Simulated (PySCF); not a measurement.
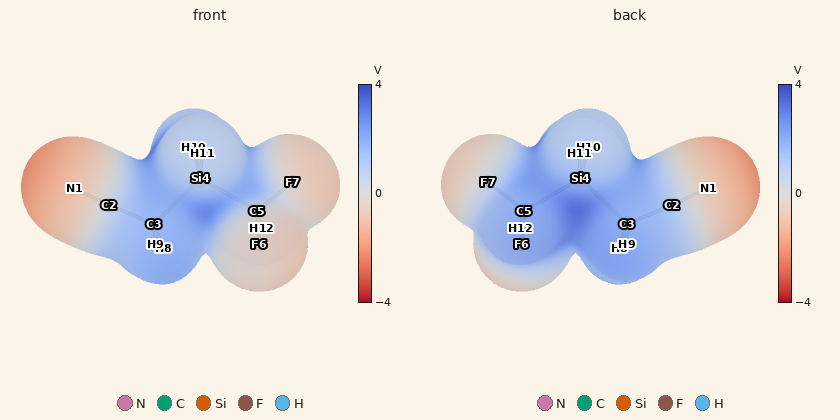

Figure 1: C₃H₅F₂NSi. The molecular electrostatic potential painted on the density surface at 0.004 e/bohr³, seen from the front and from behind; red is negative and blue positive.

Geometry: PBE0-D3(BJ)/def2-SVP.

Level of theory: WP04/pcSseg-1, SCF density, gas phase, non-relativistic (PySCF).

```xyz
12

N     3.5361    0.3110    0.1163
C     2.4713   -0.1261   -0.0115
C     1.1201   -0.6230   -0.1662
Si   -0.1851    0.7533   -0.0217
C    -1.8792   -0.1051   -0.3108
F    -1.7997   -0.8279   -1.4645
F    -2.8539    0.8265   -0.4559
H     1.0029   -1.0972   -1.1546
H     0.9226   -1.3980    0.5929
H    -0.1596    1.3679    1.3341
H     0.0155    1.7693   -1.0882
H    -2.1913   -0.7985    0.4935
```

Question: Which sites attract a positive test charge, and which a negative one?

Answer: A positive charge is drawn to the negative regions and a negative charge to the positive ones. The most negative region (about −2.1 V) lies over N1, the most positive (about +3.1 V) over Si4. N1 is a likely acceptor of a hydrogen bond.

Cost: the WP04/pcSseg-1 NMR shielding run behind this (12 atoms in its input) took 38 s of wall time on one thread of AMD EPYC, with a peak memory of 0.77 GiB. The host was shared with other jobs, which can slow a run.
